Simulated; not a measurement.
# Energy of Nb₂N along a strain of the cell

System: Nb₂N (slab, 3 atoms in the cell).
Method: DFT PBE+D3(BJ), scalar-relativistic, plane waves, PAW, PAW set soft_1, no spin polarisation.

The 6 runs differ only in the geometry, by a strain of the cell at fixed fractional positions. Against run 4, the strain is εxx = η and εyy = η.

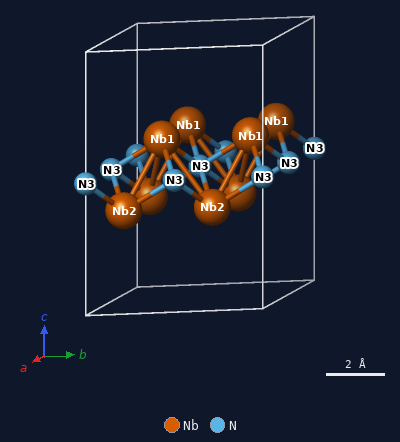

Figure 1. The structure of run 4 (ball-and-stick view of the 2 × 2 repeat of the cell, with the vacuum cut short, seen slightly off an axis; atoms are numbered from 1 in the order of the input).

## Input of run 4
```yaml
crystal:
  lattice:
    - [3.177, 0.0, 0.0]
    - [-1.5885, 2.7513627078, 0.0]
    - [0.0, 0.0, 30.0]
  atoms:
    - { symbol: Nb, position: [0.3333333333, 0.6666666667, 0.5387166667] }
    - { symbol: Nb, position: [0.6666666667, 0.3333333333, 0.4612833333] }
    - { symbol: "N", position: [0.0, 0.0, 0.5] }
  periodic: [true, true, false]
basis:
  ecutwfc: 420
kpoints:
  mp_grid: { grid: [15, 15, 1] }
hamiltonian:
  xc: pbe
  pseudopotentials: { kind: paw, paw: { folder: soft_1 } }
  dispersion: d3bj
scf:
  occupations: { method: gaussian, width: 0.1 }
output:
  forces: true
  stress: true
  eigenvalues: true
```

Command:
```bash
dft run input.yaml --threads 1 --pin off --max-ram 3072MiB --backend cpu --events-out ev --progress --plain --runs-dir out
```

Lattice vectors (Å) and fractional positions of run 4:
```
   3.177000    0.000000    0.000000
  -1.588500    2.751363    0.000000
   0.000000    0.000000   30.000000
Nb  0.333333  0.666667  0.538717
Nb  0.666667  0.333333  0.461283
N   0.000000  0.000000  0.500000
```

Run 2 differs from it as follows:
```diff
-    - [3.177, 0.0, 0.0]
-    - [-1.5885, 2.7513627078, 0.0]
+    - [2.99, 0.0, 0.0]
+    - [-1.495, 2.5894159573, 0.0]
```

## Results, with one run withheld

```tsv
run	strain parameter η (%)	free energy per atom, from the lowest run given (meV)
1	−7.8376	185.87
2	−5.8861	?
3	−1.9515	0.00
4	0.0000	32.07
5	1.9830	101.81
6	3.9345	200.89
```

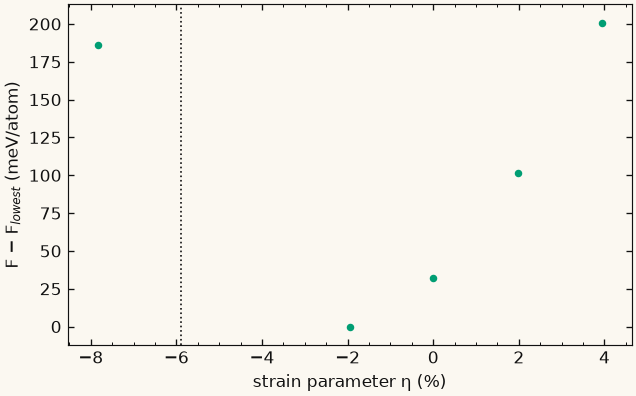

Figure 2. Free energy per atom of the runs given; the dotted line marks run 2.

What should run 2 give?

A cubic polynomial in the coordinate, fitted to the 5 runs given, misses them by at most 0.02 meV per atom. With x = η + 0.7743, it reads F = 14.643 + 18.62 x + 5.0945 x² − 0.13786 x³ (meV per atom). At run 2 it gives 71.00 meV per atom, and the run itself gives 70.99. The fit has its minimum at η = −2.4832 %.

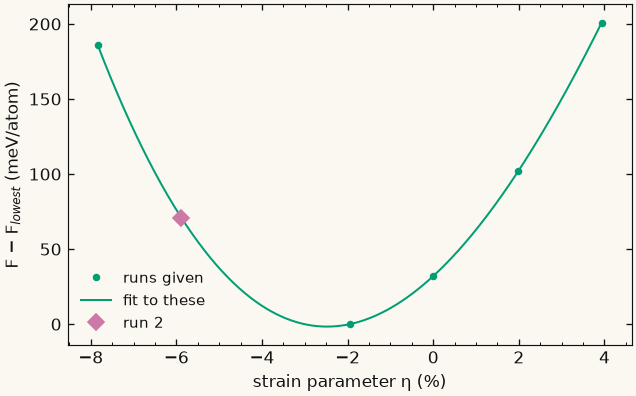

Figure 3. The fit and the withheld run.

## Output, shortened to warnings, some set-up lines, iterations and results (run 2)
```
Basis set: ecut = 420 eV, 4409 PW (Γ), exchange–correlation on 40×40×432 points (8 copies of the dense FFT grid, shifted against one another)
Symmetry: 12 space group operations
k-points: 27 of 225
Initial density: superposition of atomic densities (neutral atoms: chi_scale 0, normalization atom)
[...]
SCF iter   1: F=—  HF=-9493.569027 eV  |F-HF|=—  |Δ(HF+E_count)|=         —  Δρ=7.08e-2  dr2=2.09e1  ethr=3.10e-3  ⟨swp⟩=11.9  Hψ=4448  notcnv=0
SCF iter   2: F=—  HF=-9489.016528 eV  |F-HF|=—  |Δ(HF+E_count)|=    4.55e0  Δρ=2.04e-2  dr2=6.36e-1  ethr=3.10e-3  ⟨swp⟩=5.4  Hψ=1940  notcnv=0  defer=1
SCF iter   3: F=—  HF=-9489.181525 eV  |F-HF|=—  |Δ(HF+E_count)|=   1.65e-1  Δρ=1.06e-2  dr2=3.71e-1  ethr=2.05e-3  ⟨swp⟩=4.3  Hψ=1567  notcnv=0
SCF iter   4: F=—  HF=-9489.065050 eV  |F-HF|=—  |Δ(HF+E_count)|=   1.16e-1  Δρ=2.39e-3  dr2=1.60e-2  ethr=1.20e-3  ⟨swp⟩=4.2  Hψ=1648  notcnv=0  defer=6
SCF iter   5: F=—  HF=-9489.064995 eV  |F-HF|=—  |Δ(HF+E_count)|=   5.58e-5  Δρ=7.62e-4  dr2=1.53e-3  ethr=5.15e-5  ⟨swp⟩=3.6  Hψ=1282  notcnv=0  defer=6
SCF iter   6: F=—  HF=-9489.065523 eV  |F-HF|=—  |Δ(HF+E_count)|=   5.29e-4  Δρ=2.23e-4  dr2=1.50e-4  ethr=4.94e-6  ⟨swp⟩=3.8  Hψ=1056  notcnv=0  defer=6
SCF iter   7: F=—  HF=-9489.065576 eV  |F-HF|=—  |Δ(HF+E_count)|=   5.24e-5  Δρ=5.99e-5  dr2=1.50e-5  ethr=4.85e-7  ⟨swp⟩=3.8  Hψ=1224  notcnv=0  defer=6
SCF iter   8: F=—  HF=-9489.065713 eV  |F-HF|=—  |Δ(HF+E_count)|=   1.37e-4  Δρ=1.75e-5  dr2=1.44e-6  ethr=4.83e-8  ⟨swp⟩=3.8  Hψ=1204  notcnv=0  defer=6
SCF iter   9: F=-9489.065714 eV  HF=-9489.065714 eV  |F-HF|=2.11e-8  |Δ(HF+E_count)|=   1.03e-6  Δρ=6.86e-6  dr2=8.26e-8  ethr=3.23e-10  ⟨swp⟩=12.2  Hψ=4655  notcnv=0
SCF 1 converged in 9 iterations: F = -9489.065714 eV  dr2 = 8.26e-8
SCF converged after 9 iterations
Free energy (F): -9489.065714 eV
Harris-Foulkes:  -9489.065714 eV  (|F-HF|=2.11e-8)
Internal energy: -9489.047481 eV  (E = F + TS)
E sigma→0 (E₀):  -9489.056597 eV
Entropy (-TS):   -0.018233 eV (-6.078 meV/atom)
Fermi energy:    -4.739819 eV
--- Per-component energies (eV) ---
  E_band       = -831.292561
  E_kinetic    = 883.135373
  E_local      = -70555.313199  (includes V_loc(G=0)·N_el)
  E_nonlocal   = 223.914022
  E_hartree    = 34675.662101
  E_xc         = -392.310985
  E_vxc        = -478.599476  (∫ρ·V_xc dr)
  E_paw        = -6292.574818  (= ΣΔE_a)
  E_vpaw       = -255.722007  (= ΣTr[D̂ρ^β])
  E_aug_tail   = 0.001004  (compensation charges beyond the density's cutoff)
  E_ewald      = 31969.481220
  E_disp       = -1.042199  (pairwise vdW)
  E_smearing   = -0.018233  (= −TS)
  E_closure    = -0.000000  (closes the sum)
  Σ components = -9489.065714   (vs F -9489.065714, Δ=0.00e0)
--- Forces (eV/Å), atoms counted from 1 ---
  atom   1  Nb     0.00000000     0.00000000     0.94994621
  atom   2  Nb     0.00000000    -0.00000000    -0.94994621
  atom   3  N     -0.00000000     0.00000000     0.00000000
  max |Σ_I F_I| component: 1.11e-16 eV/Å
--- 2D stress c σ (N/m, compression-positive) ---
       12.924640       0.000000       0.000000
        0.000000      12.924640       0.000000
        0.000000       0.000000       0.000000
  P = ½ c Tr σ = 12.9246 N/m
```

Notes: The cell holds an odd number of electrons but the run has no spin polarisation, so it comes out as a metal.

Time and hardware: 6 timed runs behind this (PBE+D3(BJ) single point; inputs of 3 atoms) took 7 to 7.6 s of wall time each (median 7.4 s), on one thread of Arm Neoverse V2. The hosts were shared, so the times are rough. The program was a development build.
